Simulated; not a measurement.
# The crystal structure of CsH

CsH (space group F4̄3m, No. 216); a = 6.991 Å. This is the relaxed structure, by PBE.

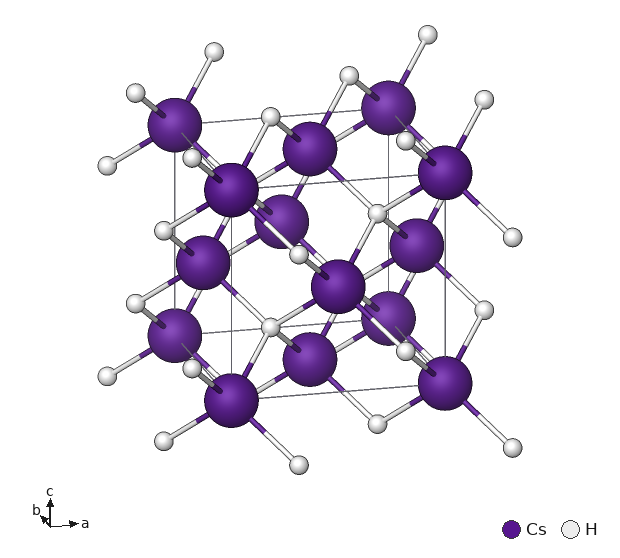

Thin lines mark the conventional cell. Atoms beyond the cell are drawn where they complete the neighbours of those inside.

## Questions

1. How many H atoms surround each Cs, and how are they arranged?
2. And seen from H: to which atoms is it bound?
3. Which formula do these two numbers give?

## Answers

1. Four H, at the corners of a regular tetrahedron, 3.03 Å away.
2. To four Cs.
3. Each Cs has 4 bonds to H and each H has 4 to Cs, so there is 4/4 = 1 H for each Cs: CsH.

The structure was constructed for the calculation and doesn't come from an experiment.

The run (cell relaxation, PBE, CsH, 2 atoms, k-mesh 6×6×6, cutoff 420 eV) took 3.4 s on 2 threads of Arm Neoverse N1, shared host.
